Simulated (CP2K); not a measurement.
# C2H3ClF2Si2 (SMILES F[SiH](F)C#C[SiH2]Cl) at PM6

Aim: energy and forces of C2H3ClF2Si2. 

The results are computed with CP2K 2026.2.

## 1. The molecule

The species is C2H3ClF2Si2 (10 atoms), meant as a singlet with charge 0. SMILES: `F[SiH](F)C#C[SiH2]Cl`. Geometry: a rough force-field guess.

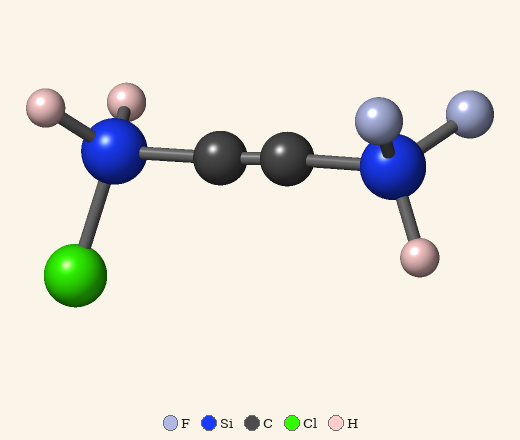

Viewed from a chosen angle; fluorine light blue, silicon blue, carbon dark grey, chlorine green, hydrogen pink.

## 2. Energy and gradient at PM6

Input file molecule.xyz:

```xyz
10

F     -0.033400    -2.912300     1.799800
Si    -1.158300    -1.978300     0.996900
F     -2.305200    -1.467100     2.015700
C     -0.206900    -0.472600     0.277000
C      0.281900     0.467900    -0.200500
Si     1.148700     1.977100    -0.908600
Cl     0.935100     1.938000    -2.937900
H     -1.756100    -2.777700    -0.068900
H      2.611300     1.942400    -0.588600
H      0.566000     3.231500    -0.381900
```

Input file gas.inp:

```
&GLOBAL
    PROJECT_NAME gas
    RUN_TYPE ENERGY_FORCE
    PRINT_LEVEL MEDIUM
&END GLOBAL

&FORCE_EVAL
    METHOD QS
    &DFT
        &QS
            METHOD PM6
            EPS_DEFAULT 1.0E-10
            &SE
                &COULOMB
                    CUTOFF [angstrom] 50
                    RC_RANGE [angstrom] 0
                &END COULOMB
                &EXCHANGE
                    CUTOFF [angstrom] 50
                    RC_RANGE [angstrom] 0
                &END EXCHANGE
            &END SE
        &END QS
        &POISSON
            PERIODIC NONE
            POISSON_SOLVER ANALYTIC
        &END POISSON
        &SCF
            SCF_GUESS ATOMIC
            EPS_SCF 1.0E-06
            MAX_SCF 25
            &OT
                MINIMIZER BROYDEN
                PRECONDITIONER FULL_ALL
            &END OT
            &OUTER_SCF
                EPS_SCF 1.0E-06
                MAX_SCF 3
            &END OUTER_SCF
        &END SCF
        &PRINT
            &MOMENTS
                PERIODIC F
                REFERENCE COM
                MAX_MOMENT 1
            &END MOMENTS
            &MO_CUBES
                NLUMO 3
                NHOMO -1
                WRITE_CUBE F
            &END MO_CUBES
            &HIRSHFELD OFF
            &END HIRSHFELD
        &END PRINT
    &END DFT
    &SUBSYS
        &CELL
            ABC 14.9 16.1 15
            PERIODIC NONE
        &END CELL
        &TOPOLOGY
            COORD_FILE_NAME molecule.xyz
            COORD_FILE_FORMAT XYZ
            &CENTER_COORDINATES
            &END CENTER_COORDINATES
        &END TOPOLOGY
    &END SUBSYS
    &PRINT
        &FORCES ON
        &END FORCES
    &END PRINT
&END FORCE_EVAL
```

Launch:

```
$ OMP_NUM_THREADS=1 cp2k.psmp -i gas.inp > gas.out 2>&1
```

The log of the run:

```text
CP2K| version string:                                       CP2K version 2026.2
 CP2K| Input file name                                                   gas.inp

 GLOBAL| Basis set file name                                           BASIS_SET
 GLOBAL| Potential file name                                           POTENTIAL
 GLOBAL| Coordinate file name                                       molecule.xyz
 GLOBAL| Method name                                                        CP2K
 GLOBAL| Project name                                                        gas
 GLOBAL| Run type                                                   ENERGY_FORCE
 GLOBAL| FFT library                                                       FFTW3
 GLOBAL| Diagonalization library                                       ScaLAPACK
 GLOBAL| Global print level                                               MEDIUM
 GLOBAL| Total number of message passing processes                             1
 GLOBAL| Number of threads for this process                                    1
 GLOBAL| CPU model name                                                  UNKNOWN

 CELL| Volume [angstrom^3]:                                          3598.350000
 CELL| Vector a [angstrom]:      14.900     0.000     0.000   |a| =    14.900000
 CELL| Vector b [angstrom]:       0.000    16.100     0.000   |b| =    16.100000
 CELL| Vector c [angstrom]:       0.000     0.000    15.000   |c| =    15.000000
 CELL| Angle (b,c), alpha [degree]:                                    90.000000
 CELL| Angle (a,c), beta  [degree]:                                    90.000000
 CELL| Angle (a,b), gamma [degree]:                                    90.000000
 CELL| Numerically orthorhombic:                                             YES
 CELL| Periodicity                                                          NONE

 GENERATE|  Preliminary Number of Bonds generated:                             0
 GENERATE|  Achieved consistency in connectivity generation.

                                   2008 - 2015

 SEMIEMPIRICAL|                             Coulomb Integral cutoff/taper values
 SEMIEMPIRICAL| Cutoff [a.u.]                                             94.486
 SEMIEMPIRICAL| Taper  [a.u.]                                             94.486
 SEMIEMPIRICAL| Range  [a.u.]                                              0.000

 SEMIEMPIRICAL|                            Exchange Integral cutoff/taper values
 SEMIEMPIRICAL| Cutoff [a.u.]                                             94.486
 SEMIEMPIRICAL| Taper  [a.u.]                                             94.486
 SEMIEMPIRICAL| Range  [a.u.]                                              0.000

 ATOMIC KIND INFORMATION

  1. Atomic kind: F                                     Number of atoms:       2

     Orbital Basis Set                                           Fluorine_STO-6G

       Number of orbital shell sets:                                           2
       Number of orbital shells:                                               2
       Number of primitive Cartesian functions:                               12
       Number of Cartesian basis functions:                                    4
       Number of spherical basis functions:                                    4
       Norm type:                                                              2

     AE Potential information for                                       Fluorine
       Gaussian exponent of the core charge distribution:               3.858025
       Electronic configuration (s p d ...):                       2   5   0   0

  2. Atomic kind: Si                                    Number of atoms:       2

     Orbital Basis Set                                            Silicon_STO-6G

       Number of orbital shell sets:                                           3
       Number of orbital shells:                                               3
       Number of primitive Cartesian functions:                               18
       Number of Cartesian basis functions:                                   10
       Number of spherical basis functions:                                    9
       Norm type:                                                              2

     AE Potential information for                                        Silicon
       Gaussian exponent of the core charge distribution:               1.623245
       Electronic configuration (s p d ...):                       2   2   0   0

  3. Atomic kind: C                                     Number of atoms:       2

     Orbital Basis Set                                             Carbon_STO-6G

       Number of orbital shell sets:                                           2
       Number of orbital shells:                                               2
       Number of primitive Cartesian functions:                               12
       Number of Cartesian basis functions:                                    4
       Number of spherical basis functions:                                    4
       Norm type:                                                              2

     AE Potential information for                                         Carbon
       Gaussian exponent of the core charge distribution:               3.373250
       Electronic configuration (s p d ...):                       2   2   0   0

  4. Atomic kind: Cl                                    Number of atoms:       1

     Orbital Basis Set                                           Chlorine_STO-6G

[... 104 lines left out ...]
  ----------------------------------- OT ---------------------------------------

  Step     Update method      Time    Convergence         Total energy    Change
  ------------------------------------------------------------------------------
     1 OT BROY     0.15E+00    0.0     0.22025791       -53.5893104654 -5.36E+01
     2 OT BROY     0.15E+00    0.0     0.16333169       -57.0085739357 -3.42E+00
     3 OT BROY     0.15E+00    0.0     0.10424954       -58.4559137227 -1.45E+00
[... 21 lines of this table left out ...]
    25 OT BROY     0.15E+00    0.0     0.01013450       -59.9397396209 -1.77E-02

  Leaving inner SCF loop after reaching    25 steps.

  Core-core repulsion energy [eV]:                           2725.82235867836880
  Core Hamiltonian energy [eV]:                             -2690.13764527682224
  Two-electron integral energy [eV]:                        -3333.45595297725504
  Electronic energy [eV]:                                   -4356.86562176544976

  Total energy [eV]:                                        -1631.04326308708073

  Atomic reference energy [eV]:                              1624.12005529577277
  Heat of formation [kcal/mol]:                              -159.65297707090977

  outer SCF iter =    1 RMS gradient =   0.10E-01 energy =        -59.9397396209

  ----------------------------------- OT ---------------------------------------
  Minimizer      : BROYDEN             : Broyden
                   BETA                :       0.90000000
                   GAMMA               :       0.50000000
                   SIGMA               :       0.25000000
                            using      : -   7 BROYDEN vectors
  Preconditioner : FULL_ALL            : diagonalization, state selective
  Precond_solver : DEFAULT
  stepsize       :    0.15000000                  energy_gap     :    0.08000000
  eps_taylor     :   0.10000E-15                  max_taylor     :             4
  ----------------------------------- OT ---------------------------------------

  Step     Update method      Time    Convergence         Total energy    Change
  ------------------------------------------------------------------------------
     1 OT BROY     0.15E+00    0.0     0.01271928       -59.9590218888 -1.93E-02
     2 OT BROY     0.15E+00    0.0     0.01023591       -59.9687481645 -9.73E-03
     3 OT BROY     0.15E+00    0.0     0.00281061       -59.9864273665 -1.77E-02
[... 11 lines of this table left out ...]
    15 OT BROY     0.15E+00    0.0     0.00000036       -59.9882969703 -2.65E-10

  *** SCF run converged in    15 steps ***

  Core-core repulsion energy [eV]:                           2725.82235867836880
  Core Hamiltonian energy [eV]:                             -2686.97781240988206
  Two-electron integral energy [eV]:                        -3342.41824405435955
  Electronic energy [eV]:                                   -4358.18693443706252

  Total energy [eV]:                                        -1632.36457575869326

  Atomic reference energy [eV]:                              1624.12005529577277
  Heat of formation [kcal/mol]:                              -190.12317354967433

  outer SCF iter =    2 RMS gradient =   0.36E-06 energy =        -59.9882969703
  outer SCF loop converged in   2 iterations or   40 steps

 POPULATION ANALYSIS

  # Atom   Element   Kind        Atomic population                    Net charge
       1      F         1                 7.343179                     -0.343179
       3      F         1                 7.316080                     -0.316080
       2      Si        2                 3.160197                      0.839803
[... 6 lines of this table left out ...]
      10      H         5                 0.996307                      0.003693
 # Total charge                          40.000000                     -0.000000

 SE_DIPOLE| Dipole type                                             non-periodic
 SE_DIPOLE| Moment [a.u.]           0.13489314      -0.09208136       0.08973722
 SE_DIPOLE| Moment [Debye]          0.34286413      -0.23404745       0.22808924
 SE_DIPOLE| Derivative [a.u.]       0.00000000       0.00000000       0.00000000

 *** WARNING in qs_scf_post_se.F:140 :: Printing of MO cube files not ***
 *** implemented for Semi-Empirical method.                           ***

 ENERGY| Total FORCE_EVAL ( QS ) energy [hartree]            -59.988296970278981

 FORCES| Atomic forces [hartree/bohr]
 FORCES|   Atom     x               y               z               |f|
 FORCES|      1 -2.97729144E-02  2.15802984E-02 -1.81897316E-02   4.10244079E-02
 FORCES|      2  4.27742084E-02  2.00818743E-02 -1.20773222E-03   4.72691569E-02
 FORCES|      3  1.30114560E-02 -7.19452296E-03 -1.17993246E-02   1.89811277E-02
[... 7 lines of this table left out ...]
 FORCES| Sum     7.00828284E-16  2.77555756E-17  6.80011603E-16
 FORCES| Total atomic force                                       9.76906564E-16

 MEMORY| Estimated peak process memory [MiB]                                 140

 -------------------------------------------------------------------------------
 ----                             MULTIGRID INFO                            ----
 -------------------------------------------------------------------------------
 total grid count     :          4422              cutoff [a.u.]            1.00

 -------------------------------------------------------------------------------
 -                                                                             -
 -                                T I M I N G                                  -
 -                                                                             -
 -------------------------------------------------------------------------------
 SUBROUTINE                       CALLS  ASD         SELF TIME        TOTAL TIME
                                MAXIMUM       AVERAGE  MAXIMUM  AVERAGE  MAXIMUM
 CP2K                                 1  1.0    0.004    0.004    0.590    0.590
 qs_forces                            1  2.0    0.000    0.000    0.577    0.577
 qs_energies                          1  3.0    0.000    0.000    0.570    0.570
 scf_env_do_scf                       1  4.0    0.000    0.000    0.565    0.565
 scf_env_do_scf_inner_loop           40  5.0    0.002    0.002    0.547    0.547
 qs_scf_new_mos                      40  6.0    0.000    0.000    0.495    0.495
 qs_scf_loop_do_ot                   40  7.0    0.000    0.000    0.494    0.494
 ot_scf_mini                         40  8.0    0.001    0.001    0.474    0.474
 dbcsr_multiply_generic             891 11.2    0.024    0.024    0.399    0.399
 ot_mini                             40  9.0    0.003    0.003    0.330    0.330
 qs_ot_get_derivative                40 10.0    0.000    0.000    0.232    0.232
 make_m2s                          1782 12.2    0.013    0.013    0.168    0.168
 qs_ot_get_derivative_diag           37 11.0    0.001    0.001    0.168    0.168
 multiply_cannon                    891 12.2    0.064    0.064    0.113    0.113
 qs_ot_get_p                         42  8.9    0.000    0.000    0.108    0.108
 -------------------------------------------------------------------------------

 -------------------------------------------------------------------------------
```

It took 0.96 s on 1 thread of Arm Neoverse N1, shared host; peak memory 0.14 GiB.

## 3. What came out

At PM6:

```
                                 quantity            value
                             total energy     -59.98830 Eh
                            dipole moment           0.47 D
heat of formation at this unrelaxed shape  -190.1 kcal/mol
                 largest force on an atom       9.292 eV/Å
```

The largest force is 9.29 eV/Å: the shape isn't a stationary point for this species at this level.
